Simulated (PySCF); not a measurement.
## Electronic structure of BeGa (charge +1) in real space

```xyz
2

Be    0.0000    0.0000   -2.4860
Ga    0.0000    0.0000    0.3250
```

Computed with PBE0/pcseg-2, non-relativistic, at a bond length of 2.811 Å in PySCF.

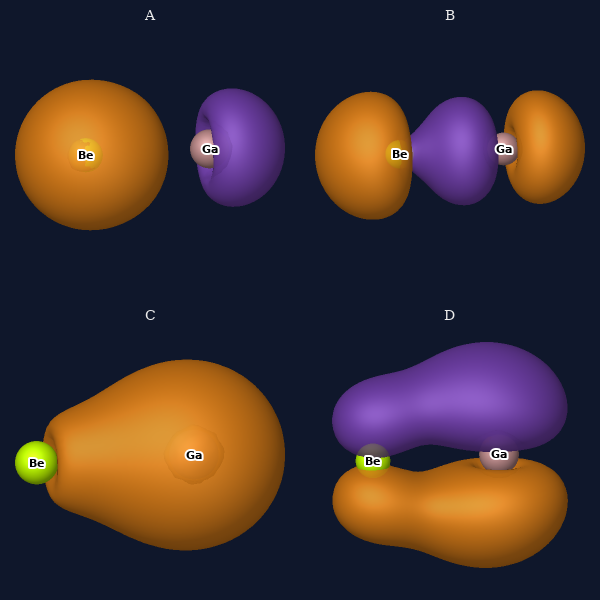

Figure 1. Four frontier orbitals, each drawn at the value that holds 80 % of its norm (orange and purple are the two phases), in no order; of a degenerate pair one member is drawn.

Question: Label each orbital by symmetry, say whether it is occupied, and order them by energy.

Answer: Orbital C: σ, occupied, −16.01 eV; mainly on Ga (95 %).
Orbital A: σ, occupied, −11.85 eV; shared between the atoms (Be 70 %, Ga 30 %).
Orbital B: σ, empty, −7.67 eV; shared between the atoms (Be 60 %, Ga 40 %).
Orbital D: π, empty, −7.51 eV; mainly on Ga (75 %).

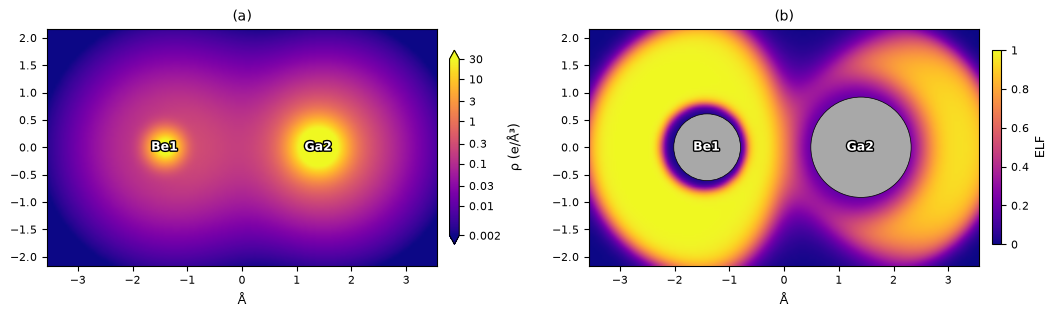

Figure 2. (a) electron density; (b) ELF on a plane that holds the molecular axis. Grey discs cover the atomic cores in the ELF map.

Question: What does the map show?

Answer:
- The section cuts through Be and Ga sites.
- Be–Ga (2.81 Å): ρ at the midpoint is about 0.19 e/Å³; the ELF is about 0.70 at the midpoint.

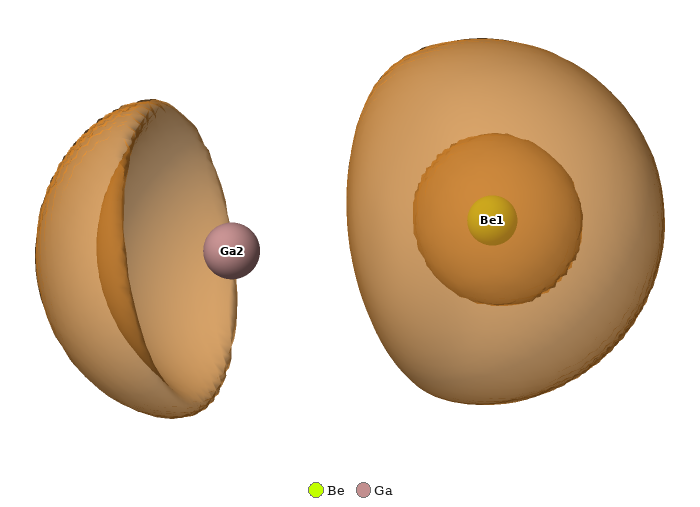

Figure 3. Isosurface of the ELF at 0.75 (orange), seen from one side. Core shells and regions of very low density are left out.

Question: Where are the electrons localised?

Answer: The surface consists of one lobe on Ga, pointing away from the bonds (lone pairs) and one region wrapped around Be (its valence shell).
